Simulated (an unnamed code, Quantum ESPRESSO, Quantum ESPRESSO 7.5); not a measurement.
**Evanescent states of BeSe, zinc blende type, lattice constant set to 4.973 Å**

Aim: how fast states decay in the gap of BeSe, zinc blende type, lattice constant set to 4.973 Å.

Method: plane-wave DFT, PBE, GBRV ultrasoft pseudopotentials (cross-check by the unnamed code with PAW datasets), in Quantum ESPRESSO 7.5.

The structure was built from a prototype and need not be the compound's stable phase.

### 1. The starting structure

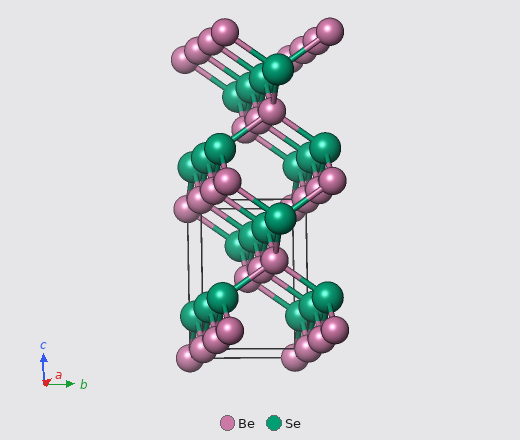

The starting structure, seen from the side, with the c axis up (beryllium pink, selenium teal). 3×1×2 cells are drawn. Some periodic images of atoms are drawn too.

As a file:

```cif
data_structure
_symmetry_space_group_name_H-M 'F-43m'
_symmetry_Int_Tables_number 216
_cell_length_a 4.9730
_cell_length_b 4.9730
_cell_length_c 4.9730
_cell_angle_alpha 90.000
_cell_angle_beta 90.000
_cell_angle_gamma 90.000
_cell_volume 122.99
loop_
_atom_site_label
_atom_site_type_symbol
_atom_site_symmetry_multiplicity
_atom_site_Wyckoff_symbol
_atom_site_fract_x
_atom_site_fract_y
_atom_site_fract_z
_atom_site_occupancy
Be1 Be 4 a 0.00000 0.00000 0.00000 1
Se1 Se 4 c 0.75000 0.75000 0.25000 1
```

### 2. Self-consistent run

pwcond needs a cell whose third axis lies along the current and stands perpendicular to the other two.

scf.in reads:

```
&control
  prefix = 'scf'
  outdir = './out'
  pseudo_dir = './pseudo'
  calculation = 'scf'
  tprnfor = .true.
/
&system
  ibrav = 0
  nat = 4
  ntyp = 2
  ecutwfc = 40
  ecutrho = 200
  occupations = 'fixed'
  nbnd = 14
/
&electrons
  conv_thr = 1e-09
  mixing_beta = 0.6
  electron_maxstep = 120
/
ATOMIC_SPECIES
  Be  9.0122  be_pbe_v1.4.uspp.F.UPF
  Se  78.9710  se_pbe_v1.uspp.F.UPF
CELL_PARAMETERS angstrom
  3.51644202284070 0.00000000000000 0.00000000000000
  0.00000000000000 3.51644202284070 0.00000000000000
  0.00000000000000 0.00000000000000 4.97300000000000
ATOMIC_POSITIONS crystal
  Be  0.000000000000 0.000000000000 0.000000000000
  Se  0.500000000000 0.000000000000 0.250000000000
  Be  0.500000000000 0.500000000000 0.500000000000
  Se  0.000000000000 0.500000000000 0.750000000000
K_POINTS automatic
  8 8 6 0 0 0
```

On the command line:

```bash
$ OMP_NUM_THREADS=1 mpirun -n 2 pw.x -nk 2 -in scf.in > scf.out
```

Log:

```text
Program PWSCF v.7.5 starts
[citation notice left out]

     Parallel version (MPI & OpenMP), running on       2 processor cores
     Number of MPI processes:                 2
     Threads/MPI process:                     1

     MPI processes distributed on     1 nodes
[...]
Current dimensions of program PWSCF are:
     Max number of different atomic species (ntypx) = 10
     Max number of k-points (npk) =  40000
     Max angular momentum in pseudopotentials (lmaxx) =  4
     Found identity + ( -0.5000 -0.5000 -0.5000) symmetry
     This is a supercell, fractional translations are disabled
     Message from routine setup:
     using ibrav=0 with symmetry is DISCOURAGED, use correct ibrav instead

     K-points division:     npool     =       2
     Subspace diagonalization in iterative solution of the eigenvalue problem:
     a serial algorithm will be used

     G-vector sticks info
     --------------------
     sticks:   dense  smooth     PW     G-vecs:    dense   smooth      PW
     Sum         697     561    177                19763    14197    2477

     Using Slab Decomposition

     bravais-lattice index     =            0
     lattice parameter (alat)  =       6.6451  a.u.
     unit-cell volume          =     414.9750 (a.u.)^3
     number of atoms/cell      =            4
     number of atomic types    =            2
     number of electrons       =        20.00
     number of Kohn-Sham states=           14
     kinetic-energy cutoff     =      40.0000  Ry
     charge density cutoff     =     200.0000  Ry
     scf convergence threshold =      1.0E-09
     mixing beta               =       0.6000
     number of iterations used =            8  plain     mixing
     Exchange-correlation= SLA  PW   PBE  PBE
                           (   1   4   3   4   0   0   0)

     celldm(1)=   6.645112  celldm(2)=   0.000000  celldm(3)=   0.000000
     celldm(4)=   0.000000  celldm(5)=   0.000000  celldm(6)=   0.000000

     crystal axes: (cart. coord. in units of alat)
               a(1) = (   1.000000   0.000000   0.000000 )
               a(2) = (   0.000000   1.000000   0.000000 )
               a(3) = (   0.000000   0.000000   1.414214 )

     reciprocal axes: (cart. coord. in units 2 pi/alat)
               b(1) = (  1.000000  0.000000  0.000000 )
               b(2) = (  0.000000  1.000000  0.000000 )
               b(3) = (  0.000000  0.000000  0.707107 )

     PseudoPot. # 1 for Be read from file:
     ./pseudo/be_pbe_v1.4.uspp.F.UPF
     Pseudo is Ultrasoft, Zval =  4.0
     Generated by new atomic code, or converted to UPF format
     Using radial grid of  769 points,  6 beta functions with:
                l(1) =   0
                l(2) =   0
                l(3) =   0
                l(4) =   1
                l(5) =   1
                l(6) =   2
     Q(r) pseudized with 10 coefficients,  rinner =    1.000   1.000   1.000
                                                       1.000   1.000

     PseudoPot. # 2 for Se read from file:
     ./pseudo/se_pbe_v1.uspp.F.UPF
     Pseudo is Ultrasoft + core correction, Zval =  6.0
     Generated by new atomic code, or converted to UPF format
     Using radial grid of  877 points,  6 beta functions with:
                l(1) =   0
                l(2) =   0
                l(3) =   1
                l(4) =   1
                l(5) =   2
                l(6) =   2
     Q(r) pseudized with  8 coefficients,  rinner =    1.300   1.300   1.300
                                                       1.300   1.300

     atomic species   valence    mass     pseudopotential
     Be                4.00     9.01220     Be( 1.00)
     Se                6.00    78.97100     Se( 1.00)

      8 Sym. Ops. (no inversion) found

   Cartesian axes

     site n.     atom                  positions (alat units)
         1        Be     tau(   1) = (   0.0000000   0.0000000   0.0000000  )
         2        Se     tau(   2) = (   0.5000000   0.0000000   0.3535534  )
         3        Be     tau(   3) = (   0.5000000   0.5000000   0.7071068  )
         4        Se     tau(   4) = (   0.0000000   0.5000000   1.0606602  )

     number of k points=    60
                       cart. coord. in units 2pi/alat
        k(    1) = (   0.0000000   0.0000000   0.0000000), wk =   0.0052083
        k(    2) = (   0.0000000   0.0000000   0.1178511), wk =   0.0104167
        k(    3) = (   0.0000000   0.0000000   0.2357023), wk =   0.0104167
        k(    4) = (   0.0000000   0.0000000  -0.3535534), wk =   0.0052083
        k(    5) = (   0.0000000   0.1250000   0.0000000), wk =   0.0208333
        k(    6) = (   0.0000000   0.1250000   0.1178511), wk =   0.0416667
        k(    7) = (   0.0000000   0.1250000   0.2357023), wk =   0.0416667
        k(    8) = (   0.0000000   0.1250000  -0.3535534), wk =   0.0208333
        k(    9) = (   0.0000000   0.2500000   0.0000000), wk =   0.0208333
        k(   10) = (   0.0000000   0.2500000   0.1178511), wk =   0.0416667
[...]
k(   60) = (  -0.5000000  -0.5000000  -0.3535534), wk =   0.0052083

     Dense  grid:    19763 G-vectors     FFT dimensions: (  30,  30,  45)

     Smooth grid:    14197 G-vectors     FFT dimensions: (  27,  27,  40)

     Estimated max dynamical RAM per process >      56.11 MB

     Estimated total dynamical RAM >     107.39 MB

     Initial potential from superposition of free atoms

     starting charge      19.9996, renormalised to      20.0000
     Starting wfcs are   18 randomized atomic wfcs

     total cpu time spent up to now is        0.9 secs

     per-process dynamical memory:    30.8 Mb

     Self-consistent Calculation

     iteration #  1     ecut=    40.00 Ry     beta= 0.60
     Davidson diagonalization with overlap
     ethr =  1.00E-02,  avg # of iterations =  3.2

     Threshold (ethr) on eigenvalues was too large:
     Diagonalizing with lowered threshold

     Davidson diagonalization with overlap
     ethr =  3.85E-04,  avg # of iterations =  1.9

     total cpu time spent up to now is        3.2 secs

     total energy              =    -143.90898053 Ry
     estimated scf accuracy    <       0.08032624 Ry

     iteration #  2     ecut=    40.00 Ry     beta= 0.60
[...]
total energy              =    -143.91129856 Ry
     estimated scf accuracy    <       0.00663333 Ry

     iteration #  3     ecut=    40.00 Ry     beta= 0.60
[...]
total energy              =    -143.91195659 Ry
     estimated scf accuracy    <       0.00013327 Ry

     iteration #  4     ecut=    40.00 Ry     beta= 0.60
[...]
c_bands:  2 eigenvalues not converged
[...]
total energy              =    -143.91205174 Ry
     estimated scf accuracy    <       0.00000567 Ry

     iteration #  5     ecut=    40.00 Ry     beta= 0.60
[...]
total energy              =    -143.91205665 Ry
     estimated scf accuracy    <       0.00000020 Ry

     iteration #  6     ecut=    40.00 Ry     beta= 0.60
[...]
total energy              =    -143.91205699 Ry
     estimated scf accuracy    <       0.00000003 Ry

     iteration #  7     ecut=    40.00 Ry     beta= 0.60
[...]
total energy              =    -143.91205700 Ry
     estimated scf accuracy    <          5.0E-09 Ry

     iteration #  8     ecut=    40.00 Ry     beta= 0.60
[...]
End of self-consistent calculation

          k = 0.0000 0.0000 0.0000 (  1787 PWs)   bands (ev):

   -92.6229 -92.6225  -7.8317  -5.6582   1.0391   3.6329   3.6329   6.6750
     6.6750   6.6750   9.0543  10.8041  11.6622  11.6623

          k = 0.0000 0.0000 0.1179 (  1779 PWs)   bands (ev):

   -92.6229 -92.6225  -7.7253  -5.8711   1.3895   3.7647   3.7647   6.0884
     6.3108   6.3108   9.2507  10.9759  11.3549  12.1990

          k = 0.0000 0.0000 0.2357 (  1763 PWs)   bands (ev):

   -92.6229 -92.6222  -7.4163  -6.3744   2.2981   4.1524   4.1524   4.8566
     5.5446   5.5446   9.7521  10.9042  11.5530  13.4411

          k = 0.0000 0.0000-0.3536 (  1762 PWs)   bands (ev):

   -92.6227 -92.6224  -6.9401  -6.9401   3.5177   3.5177   4.7682   4.7682
     4.7682   4.7682  10.3488  10.3488  12.6012  12.6012

          k = 0.0000 0.1250 0.0000 (  1787 PWs)   bands (ev):

   -92.6230 -92.6225  -7.7124  -5.6478   1.1685   3.0211   3.7600   5.7471
     6.2512   6.6144   9.5981  11.4977  11.6359  11.8022

          k = 0.0000 0.1250 0.1179 (  1796 PWs)   bands (ev):

   -92.6230 -92.6226  -7.6089  -5.8429   1.4141   3.2515   3.8877   4.9690
     6.2909   6.4177   9.7807  11.5632  11.6620  12.0555

[...]
highest occupied, lowest unoccupied level (ev):     6.6750    9.0543

!    total energy              =    -143.91205700 Ry
     estimated scf accuracy    <          6.5E-11 Ry

     The total energy is the sum of the following terms:
     one-electron contribution =     -30.21026715 Ry
     hartree contribution      =      15.08350979 Ry
     xc contribution           =     -69.85418568 Ry
     ewald contribution        =     -58.93111396 Ry

     convergence has been achieved in   8 iterations

     Forces acting on atoms (cartesian axes, Ry/au):

     atom    1 type  1   force =     0.00000000    0.00000000    0.00000000
     atom    2 type  2   force =     0.00000000    0.00000000   -0.00002030
     atom    3 type  1   force =     0.00000000    0.00000000    0.00000000
     atom    4 type  2   force =     0.00000000    0.00000000    0.00002030

     Total force =     0.000029     Total SCF correction =     0.000005
     SCF correction compared to forces is large: reduce conv_thr to get better values

[...]
=------------------------------------------------------------------------------=
   JOB DONE.
=------------------------------------------------------------------------------=
```

Run time: 15 s. Hardware: 2 MPI ranks of Arm Neoverse V1, shared host; peak memory 0.19 GiB; 29 s of CPU time.

This step gave:

| Quantity | Value |
| --- | --- |
| free energy | -1958.0233 eV |
| valence top, on the run's zero | 6.675 eV |
| conduction bottom, on the run's zero | 9.054 eV |
| gap by band count | 2.379 eV |

The run needed 8 iterations to bring the estimated error under 1e-09 Ry.

(Part 1 of 3 ends here.)

[Logs are printed without paths, hosts, clocks, repeated set-up lines and the standing remarks that a program may print on its own settings, such as how far it seeks lower states.]

[Hosts, paths, dates, database ids (printed as entryN), source tags and the programs' standing remarks are cut or masked in the printed files.]

[Maps of the electrostatic potential energy from the unnamed code leave out the sawtooth potential of an applied field or a dipole correction, so their vacuum need not be flat; planar profiles and work functions include it.]
